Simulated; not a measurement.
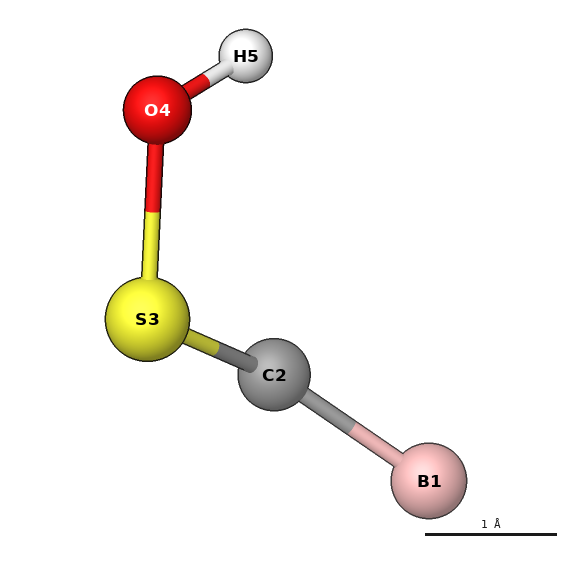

The geometry was computed by an optimisation with PBE0-D4/def2-TZVP. No frequency run is at hand to confirm it as a minimum.

> How are the neighbours of atom 3 arranged?

S3 has 2 neighbours (C2 at 1.53, O4 at 1.64 Å); the arrangement is bent.

> Describe the coordination of atom 2.

C2 has 2 neighbours (B1 at 1.49, S3 at 1.53 Å); the arrangement is bent.

> How are the neighbours of atom 4 arranged?

O4 has 2 neighbours (S3 at 1.64, H5 at 0.97 Å); the arrangement is bent.

> What is the dihedral angle B1–C2–S3–O4?

116° in size, that is anticlinal.

Run time: the PBE0-D4/def2-TZVP run behind this (5 atoms in its input) needed 20 s of wall time on 2 threads of Arm Neoverse V2. The host was shared with other jobs. The program was a development build.
